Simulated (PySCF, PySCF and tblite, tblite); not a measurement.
# C₆H₉F: a path driven as rotation about a bond, and NMR exchange, part 2 of 2

PySCF and tblite. Atoms count from 0. Earlier steps stand in the parts before.

## (9) Barriers, rates and exchange

The job: settings as JSON, then the geometry in Å.

```
{"job": {"smiles": "C=CC(F)C1CC1", "charge": 0, "mult": 1, "motion": "rotation", "what": "crowded single bond", "atoms": [2, 4], "drives": [{"terms": [["t", [1, 2, 4, 5], 0.1111111111111111], ["t", [1, 2, 4, 6], 0.1111111111111111], ["t", [1, 2, 4, 11], 0.1111111111111111], ["t", [3, 2, 4, 5], 0.1111111111111111], ["t", [3, 2, 4, 6], 0.1111111111111111], ["t", [3, 2, 4, 11], 0.1111111111111111], ["t", [10, 2, 4, 5], 0.1111111111111111], ["t", [10, 2, 4, 6], 0.1111111111111111], ["t", [10, 2, 4, 11], 0.1111111111111111]], "by": 120, "n": 8}], "study": "path", "level": {"kind": "nmr", "xc": "PBE0", "basis": "pcSseg-1"}, "fields": [250, 360, 600], "first": 0, "seed": 831, "kind": "path"}, "charge": 0, "multiplicity": 1}
C      2.437462    -0.540171     0.332315
C      1.649000     0.515549     0.388617
C      0.423399     0.689383    -0.456989
F      0.404547     1.982603    -0.967821
C     -0.831632     0.470668     0.358737
C     -2.086347    -0.007116    -0.309763
C     -1.319264    -0.927596     0.587141
H      3.292216    -0.645072     0.977635
H      2.258707    -1.347355    -0.359246
H      1.837151     1.325299     1.079477
H      0.442691     0.022448    -1.327905
H     -0.934810     1.181021     1.169627
H     -2.056707    -0.188973    -1.373259
H     -3.029322     0.386747     0.036158
H     -0.763979    -1.735839     0.136046
H     -1.730709    -1.172651     1.553884
```

Standard output:

```text
stationary points (kcal/mol above the start)
  n  kind          group   xTB      DFT    lowest mode
  0  minimum      C1       0.00     0.00      49.7
  1  saddle       C1       1.44     3.19     -53.9
  2  minimum      C1       0.66     0.51      53.4

GFN2-xTB energies: T/K, barrier G, reaction G (kcal/mol), k forward, k back (1/s)
 150.00     1.68     0.85   1.12e+10   1.93e+11
 200.00     1.81     0.88   4.42e+10   4.01e+11
 250.00     1.95     0.90   1.03e+11   6.36e+11
 298.15     2.10     0.93   1.81e+11   8.66e+11
 350.00     2.26     0.95   2.82e+11   1.11e+12
 400.00     2.43     0.98   3.91e+11   1.33e+12
 500.00     2.79     1.02    6.3e+11   1.75e+12

PBE0/pcSseg-1 + D3(BJ) energies: T/K, barrier G, reaction G (kcal/mol), k forward, k back (1/s)
 150.00     3.43     0.70   3.14e+07   3.24e+08
 200.00     3.56     0.72   5.39e+08   3.33e+09
 250.00     3.70     0.75   3.03e+09   1.37e+10
 298.15     3.85     0.78    9.4e+09   3.48e+10
 350.00     4.01     0.80   2.27e+10   7.18e+10
 400.00     4.18     0.82   4.32e+10   1.22e+11
 500.00     4.54     0.86   1.08e+11   2.58e+11
```

Barriers by level (kcal/mol; entropies in cal/(mol K)). Zero-point and thermal terms come from xTB in every row. ΔG‡ leaves symmetry out; the rate counts one path; effective ΔG‡, where given, is the barrier that would give that rate by Eyring's equation alone:

```
                 level   ΔE‡  with zero-point   ΔH‡   ΔS‡  ΔG‡ (298 K)  ΔE of reaction  k at 298 K (1/s)  effective ΔG‡
              GFN2-xTB  1.44             1.44  0.86  -4.2         2.10            0.66           1.8e+11           2.10
PBE0/pcSseg-1 + D3(BJ)  3.19             3.19  2.61  -4.2         3.85            0.51           9.4e+09           3.85
```

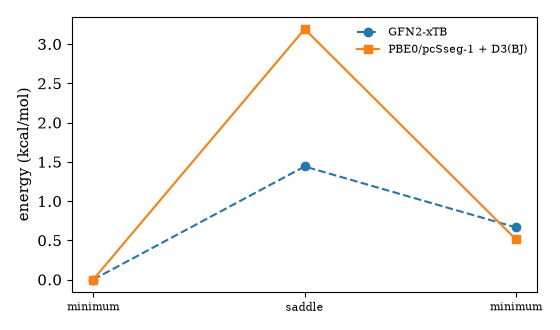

The xTB stationary points, at both levels.

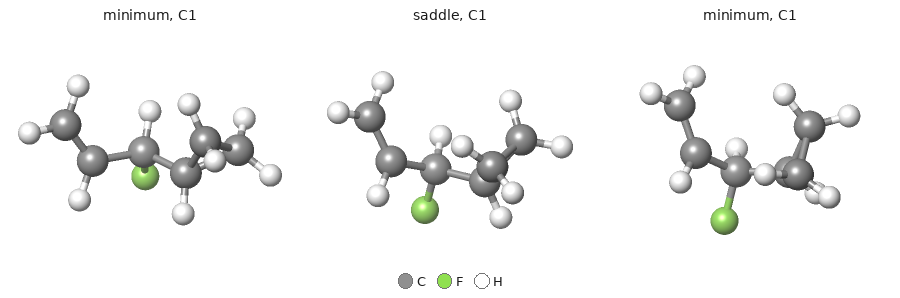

The stationary points in order.

Sites that the driver pairs across this motion, and where their lines would merge (no couplings; faster rotations, inversion at nitrogen or exchange between molecules can average them sooner):

```
nucleus        sites: shielding (ppm)  proton frequency (MHz)  spread (Hz)  coalescence (K)  lines at 298 K
    19F    F3: 369.9; F3 (end): 373.7                     600         2167        not given               –
    13C    C5: 177.9; C5 (end): 185.9                     600         1216        not given               –
    13C      C2: 81.8; C2 (end): 88.3                     600          980        not given               –
     1H  H10: 27.79; H10 (end): 26.30                     600          894        not given               –
    13C      C1: 38.3; C1 (end): 42.1                     600          580        not given               –
    13C    C4: 166.4; C4 (end): 170.3                     600          577        not given               –
     1H  H12: 31.14; H12 (end): 31.80                     600          393        not given               –
    13C      C0: 65.8; C0 (end): 63.2                     600          387        not given               –
```

A dash: the driver gave no coalescence for this row (it judged the minor form too scarce).

Rows that set an atom against itself at the end compare its shielding in the two forms.

## (10) Shieldings, start: PBE/pcSseg-1

The job: settings as JSON, then the geometry in Å.

```
{"job": {"kind": "nmr", "xc": "PBE", "basis": "pcSseg-1", "pop": false}, "charge": 0, "multiplicity": 1}
C      2.437462    -0.540171     0.332315
C      1.649000     0.515549     0.388617
C      0.423399     0.689383    -0.456989
F      0.404547     1.982603    -0.967821
C     -0.831632     0.470668     0.358737
C     -2.086347    -0.007116    -0.309763
C     -1.319264    -0.927596     0.587141
H      3.292216    -0.645072     0.977635
H      2.258707    -1.347355    -0.359246
H      1.837151     1.325299     1.079477
H      0.442691     0.022448    -1.327905
H     -0.934810     1.181021     1.169627
H     -2.056707    -0.188973    -1.373259
H     -3.029322     0.386747     0.036158
H     -0.763979    -1.735839     0.136046
H     -1.730709    -1.172651     1.553884
```

Standard output:

```text
coarse grid: 13184 points
cycle   1  E = -333.2209066571  dE =  6.985e-01  |g| = 6.667e-01  |ddm| = 3.518e+00
cycle   2  E = -333.1015819841  dE =  1.193e-01  |g| = 1.037e+00  |ddm| = 1.457e+00
cycle   3  E = -333.3199434833  dE = -2.184e-01  |g| = 1.228e-01  |ddm| = 9.081e-01
cycle   4  E = -333.3225664143  dE = -2.623e-03  |g| = 4.763e-02  |ddm| = 1.280e-01
cycle   5  E = -333.3229886785  dE = -4.223e-04  |g| = 1.702e-02  |ddm| = 5.217e-02
cycle   6  E = -333.3230525907  dE = -6.391e-05  |g| = 6.914e-03  |ddm| = 1.746e-02
cycle   7  E = -333.3230640220  dE = -1.143e-05  |g| = 2.276e-03  |ddm| = 6.885e-03
cycle   8  E = -333.3230651938  dE = -1.172e-06  |g| = 1.722e-04  |ddm| = 2.234e-03
final grid: 127200 points
cycle   9  E = -333.3902139623  dE = -4.446e-05  |g| = 1.536e-02  |ddm| = 4.241e-02
cycle  10  E = -333.3901134535  dE =  1.005e-04  |g| = 2.698e-02  |ddm| = 3.470e-02
cycle  11  E = -333.3902681455  dE = -1.547e-04  |g| = 3.832e-03  |ddm| = 2.371e-02
cycle  12  E = -333.3902707462  dE = -2.601e-06  |g| = 6.077e-04  |ddm| = 3.310e-03
cycle  13  E = -333.3902708033  dE = -5.715e-08  |g| = 3.677e-04  |ddm| = 7.554e-04
cycle  14  E = -333.3902708382  dE = -3.488e-08  |g| = 5.200e-05  |ddm| = 3.403e-04
cycle  15  E = -333.3902708388  dE = -5.876e-10  |g| = 2.010e-05  |ddm| = 5.928e-05
converged SCF energy = -333.3902708388

GIAO shielding tensors (ppm)
atom      isotropic    diamagn.    paramagn.     s11        s22        s33       span
  0 C       64.173     254.216    -190.043    -39.328     71.484    160.362    199.690
  1 C       34.737     256.353    -221.616    -78.527     42.996    139.744    218.271
  2 C       72.769     241.885    -169.115     46.104     66.880    105.324     59.220
  3 F      351.583     472.436    -120.853    336.101    347.234    371.414     35.313
  4 C      160.305     250.563     -90.258    124.347    149.691    206.878     82.531
  5 C      172.342     254.040     -81.698    143.043    171.021    202.962     59.918
  6 C      178.179     251.899     -73.721    150.715    175.220    208.601     57.886
  7 H       26.364      28.545      -2.181     23.876     25.531     29.685      5.809
  8 H       26.396      32.289      -5.892     22.705     25.624     30.859      8.154
  9 H       25.149      31.299      -6.150     22.286     25.213     27.949      5.664
 10 H       27.601      32.255      -4.654     24.671     28.383     29.748      5.078
 11 H       30.581      32.455      -1.874     24.810     28.773     38.161     13.351
 12 H       31.059      31.882      -0.823     25.863     28.372     38.942     13.079
 13 H       30.837      30.288       0.549     25.317     26.649     40.544     15.227
 14 H       31.596      32.497      -0.901     26.444     28.821     39.521     13.078
 15 H       31.159      30.698       0.461     25.855     26.862     40.762     14.907
```

It took 47 s on 1 thread of Arm Neoverse N1, shared host; peak memory 0.62 GiB.

In short: HOMO -6.62 eV, LUMO -1.03 eV; dipole 1.79 D.

## (11) Single-point energy, saddle of leg 1: PBE/pcSseg-1

The job: settings as JSON, then the geometry in Å.

```
{"job": {"kind": "sp", "xc": "PBE", "basis": "pcSseg-1", "pop": false}, "charge": 0, "multiplicity": 1}
C      2.218868    -0.735558    -0.217796
C      1.519678     0.264522     0.283151
C      0.421744     0.970573    -0.453586
F      0.626251     2.339774    -0.344090
C     -0.962842     0.663225     0.105377
C     -1.789845    -0.438010    -0.482970
C     -1.231840    -0.580348     0.898674
H      2.987679    -1.231096     0.349609
H      2.047070    -1.105469    -1.215777
H      1.697247     0.636211     1.282572
H      0.469517     0.752859    -1.529366
H     -1.477880     1.565891     0.409441
H     -1.348301    -1.033824    -1.267733
H     -2.850699    -0.279804    -0.602057
H     -0.419681    -1.275611     1.046535
H     -1.906967    -0.513335     1.738017
```

Standard output:

```text
coarse grid: 13184 points
cycle   1  E = -333.2142827761  dE =  7.003e-01  |g| = 6.675e-01  |ddm| = 3.526e+00
cycle   2  E = -333.0899862986  dE =  1.243e-01  |g| = 1.047e+00  |ddm| = 1.447e+00
cycle   3  E = -333.3135336356  dE = -2.235e-01  |g| = 1.171e-01  |ddm| = 9.100e-01
cycle   4  E = -333.3158763293  dE = -2.343e-03  |g| = 4.713e-02  |ddm| = 1.219e-01
cycle   5  E = -333.3162995786  dE = -4.232e-04  |g| = 1.275e-02  |ddm| = 5.215e-02
cycle   6  E = -333.3163254168  dE = -2.584e-05  |g| = 7.298e-03  |ddm| = 1.524e-02
cycle   7  E = -333.3163385634  dE = -1.315e-05  |g| = 2.279e-03  |ddm| = 6.752e-03
cycle   8  E = -333.3163398079  dE = -1.245e-06  |g| = 2.445e-04  |ddm| = 2.239e-03
final grid: 127200 points
cycle   9  E = -333.3847562777  dE = -5.167e-05  |g| = 1.551e-02  |ddm| = 5.251e-02
cycle  10  E = -333.3846543626  dE =  1.019e-04  |g| = 2.694e-02  |ddm| = 3.573e-02
cycle  11  E = -333.3848123533  dE = -1.580e-04  |g| = 3.775e-03  |ddm| = 2.445e-02
cycle  12  E = -333.3848148130  dE = -2.460e-06  |g| = 6.614e-04  |ddm| = 3.337e-03
cycle  13  E = -333.3848148837  dE = -7.072e-08  |g| = 3.760e-04  |ddm| = 7.897e-04
cycle  14  E = -333.3848149196  dE = -3.584e-08  |g| = 5.848e-05  |ddm| = 3.486e-04
cycle  15  E = -333.3848149203  dE = -7.541e-10  |g| = 2.121e-05  |ddm| = 6.759e-05
converged SCF energy = -333.3848149203
```

It took 33 s on 1 thread of Arm Neoverse N1, shared host; peak memory 0.5 GiB.

In short: HOMO -6.79 eV, LUMO -1.06 eV; dipole 1.70 D.

## (12) Shieldings, end: PBE/pcSseg-1

The job: settings as JSON, then the geometry in Å.

```
{"job": {"kind": "nmr", "xc": "PBE", "basis": "pcSseg-1", "pop": false}, "charge": 0, "multiplicity": 1}
C      2.011597    -0.810979    -0.439443
C      1.468808     0.134651     0.303231
C      0.440301     1.103172    -0.193737
F      0.650624     2.331342     0.422806
C     -0.990837     0.679769     0.085477
C     -1.453477    -0.705214    -0.245925
C     -1.333411    -0.280800     1.184547
H      2.733764    -1.501191    -0.038942
H      1.755774    -0.935107    -1.479294
H      1.743426     0.266221     1.340302
H      0.565696     1.292669    -1.269843
H     -1.685142     1.492482    -0.093725
H     -0.722672    -1.403378    -0.625101
H     -2.437231    -0.826068    -0.672604
H     -0.529207    -0.700905     1.767742
H     -2.235061    -0.103156     1.750171
```

Standard output:

```text
coarse grid: 13184 points
cycle   1  E = -333.2180190461  dE =  7.023e-01  |g| = 6.685e-01  |ddm| = 3.525e+00
cycle   2  E = -333.0916009592  dE =  1.264e-01  |g| = 1.052e+00  |ddm| = 1.515e+00
cycle   3  E = -333.3173114574  dE = -2.257e-01  |g| = 1.145e-01  |ddm| = 9.666e-01
cycle   4  E = -333.3195363222  dE = -2.225e-03  |g| = 4.855e-02  |ddm| = 1.239e-01
cycle   5  E = -333.3199876495  dE = -4.513e-04  |g| = 1.385e-02  |ddm| = 5.611e-02
cycle   6  E = -333.3200192955  dE = -3.165e-05  |g| = 7.769e-03  |ddm| = 1.632e-02
cycle   7  E = -333.3200345665  dE = -1.527e-05  |g| = 2.188e-03  |ddm| = 7.241e-03
cycle   8  E = -333.3200356834  dE = -1.117e-06  |g| = 2.838e-04  |ddm| = 2.294e-03
final grid: 127200 points
cycle   9  E = -333.3885924205  dE = -5.424e-05  |g| = 1.597e-02  |ddm| = 4.881e-02
cycle  10  E = -333.3884852738  dE =  1.071e-04  |g| = 2.773e-02  |ddm| = 3.756e-02
cycle  11  E = -333.3886516885  dE = -1.664e-04  |g| = 3.729e-03  |ddm| = 2.646e-02
cycle  12  E = -333.3886540250  dE = -2.336e-06  |g| = 6.284e-04  |ddm| = 3.633e-03
cycle  13  E = -333.3886540829  dE = -5.794e-08  |g| = 3.506e-04  |ddm| = 7.484e-04
cycle  14  E = -333.3886541149  dE = -3.198e-08  |g| = 6.882e-05  |ddm| = 3.426e-04
cycle  15  E = -333.3886541160  dE = -1.049e-09  |g| = 2.275e-05  |ddm| = 7.910e-05
cycle  16  E = -333.3886541161  dE = -1.178e-10  |g| = 5.624e-06  |ddm| = 2.273e-05
converged SCF energy = -333.3886541161

GIAO shielding tensors (ppm)
atom      isotropic    diamagn.    paramagn.     s11        s22        s33       span
  0 C       61.511     254.794    -193.283    -46.032     66.604    163.961    209.993
  1 C       38.529     256.472    -217.943    -70.970     44.989    141.567    212.537
  2 C       79.660     241.885    -162.224     48.282     66.096    124.603     76.321
  3 F      356.422     472.165    -115.743    319.863    357.966    391.438     71.575
  4 C      163.988     251.547     -87.559    131.099    149.218    211.648     80.549
  5 C      180.707     252.403     -71.695    154.056    176.615    211.451     57.395
  6 C      180.517     252.742     -72.225    155.831    176.482    209.236     53.405
  7 H       26.250      29.245      -2.995     23.305     25.671     29.774      6.469
  8 H       26.511      31.906      -5.395     22.357     25.631     31.545      9.188
  9 H       25.581      31.905      -6.324     22.961     25.415     28.366      5.405
 10 H       26.049      30.690      -4.641     22.248     26.820     29.080      6.832
 11 H       30.340      31.557      -1.216     24.033     27.994     38.994     14.961
 12 H       31.704      32.755      -1.050     25.382     30.235     39.495     14.113
 13 H       31.180      30.426       0.754     25.297     26.890     41.354     16.056
 14 H       31.227      32.352      -1.125     24.886     30.032     38.763     13.878
 15 H       31.242      30.228       1.014     25.436     26.785     41.503     16.067
```

It took 51 s on 1 thread of Arm Neoverse N1, shared host; peak memory 0.62 GiB.

In short: HOMO -6.73 eV, LUMO -1.16 eV; dipole 1.73 D.

## (13) Second level: PBE/pcSseg-1 + D3(BJ)

The job: settings as JSON, then the geometry in Å.

```
{"job": {"smiles": "C=CC(F)C1CC1", "charge": 0, "mult": 1, "motion": "rotation", "what": "crowded single bond", "atoms": [2, 4], "drives": [{"terms": [["t", [1, 2, 4, 5], 0.1111111111111111], ["t", [1, 2, 4, 6], 0.1111111111111111], ["t", [1, 2, 4, 11], 0.1111111111111111], ["t", [3, 2, 4, 5], 0.1111111111111111], ["t", [3, 2, 4, 6], 0.1111111111111111], ["t", [3, 2, 4, 11], 0.1111111111111111], ["t", [10, 2, 4, 5], 0.1111111111111111], ["t", [10, 2, 4, 6], 0.1111111111111111], ["t", [10, 2, 4, 11], 0.1111111111111111]], "by": 120, "n": 8}], "study": "path", "level": {"kind": "nmr", "xc": "PBE", "basis": "pcSseg-1", "wide": true}, "fields": [250, 360, 600], "first": 0, "seed": 831, "kind": "pathvar"}, "charge": 0, "multiplicity": 1}
C      2.437462    -0.540171     0.332315
C      1.649000     0.515549     0.388617
C      0.423399     0.689383    -0.456989
F      0.404547     1.982603    -0.967821
C     -0.831632     0.470668     0.358737
C     -2.086347    -0.007116    -0.309763
C     -1.319264    -0.927596     0.587141
H      3.292216    -0.645072     0.977635
H      2.258707    -1.347355    -0.359246
H      1.837151     1.325299     1.079477
H      0.442691     0.022448    -1.327905
H     -0.934810     1.181021     1.169627
H     -2.056707    -0.188973    -1.373259
H     -3.029322     0.386747     0.036158
H     -0.763979    -1.735839     0.136046
H     -1.730709    -1.172651     1.553884
```

Standard output:

```text
stationary points (kcal/mol above the start)
  n  kind          group   xTB      DFT    lowest mode
  0  minimum      C1       0.00     0.00      49.7
  1  saddle       C1       1.44     3.23     -53.9
  2  minimum      C1       0.66     0.62      53.4

GFN2-xTB energies: T/K, barrier G, reaction G (kcal/mol), k forward, k back (1/s)
 150.00     1.68     0.85   1.12e+10   1.93e+11
 200.00     1.81     0.88   4.42e+10   4.01e+11
 250.00     1.95     0.90   1.03e+11   6.36e+11
 298.15     2.10     0.93   1.81e+11   8.66e+11
 350.00     2.26     0.95   2.82e+11   1.11e+12
 400.00     2.43     0.98   3.91e+11   1.33e+12
 500.00     2.79     1.02    6.3e+11   1.75e+12

PBE0/pcSseg-1 + D3(BJ) energies: T/K, barrier G, reaction G (kcal/mol), k forward, k back (1/s)
 150.00     3.43     0.70   3.14e+07   3.24e+08
 200.00     3.56     0.72   5.39e+08   3.33e+09
 250.00     3.70     0.75   3.03e+09   1.37e+10
 298.15     3.85     0.78    9.4e+09   3.48e+10
 350.00     4.01     0.80   2.27e+10   7.18e+10
 400.00     4.18     0.82   4.32e+10   1.22e+11
 500.00     4.54     0.86   1.08e+11   2.58e+11

PBE/pcSseg-1 + D3(BJ) energies: T/K, barrier G, reaction G (kcal/mol), k forward, k back (1/s)
 150.00     3.47     0.81   2.79e+07    4.2e+08
 200.00     3.59     0.84   4.93e+08   4.05e+09
 250.00     3.74     0.86   2.83e+09   1.61e+10
 298.15     3.88     0.89   8.86e+09   3.97e+10
 350.00     4.05     0.91   2.16e+10   8.02e+10
 400.00     4.22     0.94   4.13e+10   1.34e+11
 500.00     4.57     0.98   1.04e+11   2.78e+11
```

Barriers by level (kcal/mol; entropies in cal/(mol K)). Zero-point and thermal terms come from xTB in every row. ΔG‡ leaves symmetry out; the rate counts one path; effective ΔG‡, where given, is the barrier that would give that rate by Eyring's equation alone:

```
                 level   ΔE‡  with zero-point   ΔH‡   ΔS‡  ΔG‡ (298 K)  ΔE of reaction  k at 298 K (1/s)  effective ΔG‡
              GFN2-xTB  1.44             1.44  0.86  -4.2         2.10            0.66           1.8e+11           2.10
PBE0/pcSseg-1 + D3(BJ)  3.19             3.19  2.61  -4.2         3.85            0.51           9.4e+09           3.85
 PBE/pcSseg-1 + D3(BJ)  3.23             3.23  2.64  -4.2         3.88            0.62           8.9e+09           3.88
```

## (14) Outcome

This closing draws on all 2 parts.

```
                        quantity                             value
barrier (PBE0/pcSseg-1 + D3(BJ))  ΔE‡ 3.2, ΔG‡(298 K) 3.9 kcal/mol
              barrier (GFN2-xTB)                  ΔE‡ 1.4 kcal/mol
                   rate at 298 K                       9.4e+09 s⁻¹
                 end of the path       0.5 kcal/mol from the start
```

In words: DFT puts the top 3.2 kcal/mol above the start (xTB: 1.4); the rate from the DFT barrier is 9.4e+09 s⁻¹ at 298 K. An error of 1.4 kcal/mol changes that rate tenfold.
